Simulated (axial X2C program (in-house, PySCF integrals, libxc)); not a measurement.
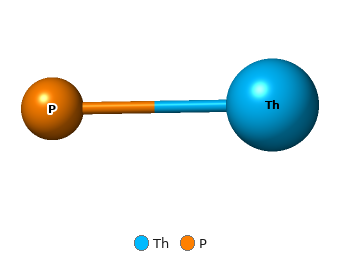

*The molecule at the reference distance of 2.329 Å.*

**Run report: ThP⁺, relativistic diatomic calculation**

System: ThP⁺, single determinant with Ω = 0. The distance is the PBE0 minimum at charge 1.
Method: expectation values, HF and Kohn-Sham, two-component X2C with atomic mean-field Coulomb and Gaunt terms, Th dyall-cv3z, P dyall-v3z (cores contracted) (axial X2C program (in-house, PySCF integrals, libxc)).

**Input**
```
{"zs": [90, 15], "q": 1, "bas": ["dyall-cv3z", "dyall-v3z"], "r0": 2.45, "levels": ["PBE0", "HF", "r2SCAN", "BP86", "PBE"], "nst": 2}
```

The line is the task of a batch: nuclear charges, charge, bases, the levels to run, a first guess of the distance and further settings. This report covers the levels named above. The log is that of the reference distance, started from orbitals converged before.

Launched within a batch (the task file carries these settings):
```bash
python <driver script> task.json out
```

**Log**
```
two-component X2C + atomic mean field  PBE0
basis functions 273  fitting functions 1233  grid points 5082
iter        total energy     max residual
   1     -26821.296427602     1.73e-06
   2     -26821.296427603     3.28e-06
converged
one-electron -36990.45696947  Coulomb 10380.14206914  exact exchange -120.42829095  xc functional -369.02868681  nuclear repulsion 306.73646833  atomic mean-field constant -28.26101784
```

**Expectation values by level of theory**

| quantity | PBE0 | HF | r2SCAN | BP86 | PBE |
| --- | --- | --- | --- | --- | --- |
| effective field for an electron dipole moment (GV/cm) | – | – | – | – | – |
| field gradient at the first nucleus (a.u.) | −3.91 | 0.579 | −4.05 | −5.65 | −5.35 |
| field gradient at the second nucleus (a.u.) | −1.15 | −1.49 | −1.00 | −0.948 | −0.932 |
| A∥/gI, first nucleus (MHz) | – | – | – | – | – |
| A∥/gI, second nucleus (MHz) | – | – | – | – | – |

Each column comes from one determinant, in a basis with contracted cores. A dash marks a value that vanishes by symmetry, wasn't computed or didn't converge. The levels disagree widely: the field gradient at the first nucleus runs from −5.65 to 0.579 a.u. These values aren't reliable properties of the molecule.

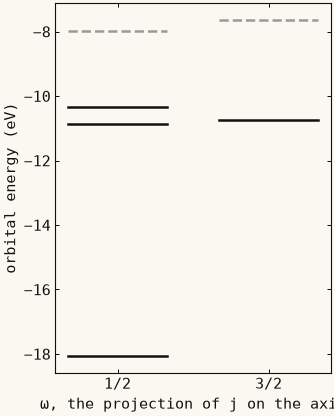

*Orbital energies (PBE0) near the frontier at 2.33 Å, filled (solid) and empty (dashed); the Kramers partners at −ω are degenerate and not drawn.*

The highest filled spinor (1/2; 53 % P p, 21 % Th d) lies at −10.34 eV, the lowest empty one (1/2; 62 % Th s, 29 % Th d) at −7.98 eV.

**Summary**

| quantity | value |
| --- | --- |
| outcome | converged; the levels of theory disagree widely |
| hardware | 1 thread of Arm Neoverse N1, 54 GiB of memory available, shared host |
| wall time | 6.8 s |
| peak memory | 0.53 GiB |
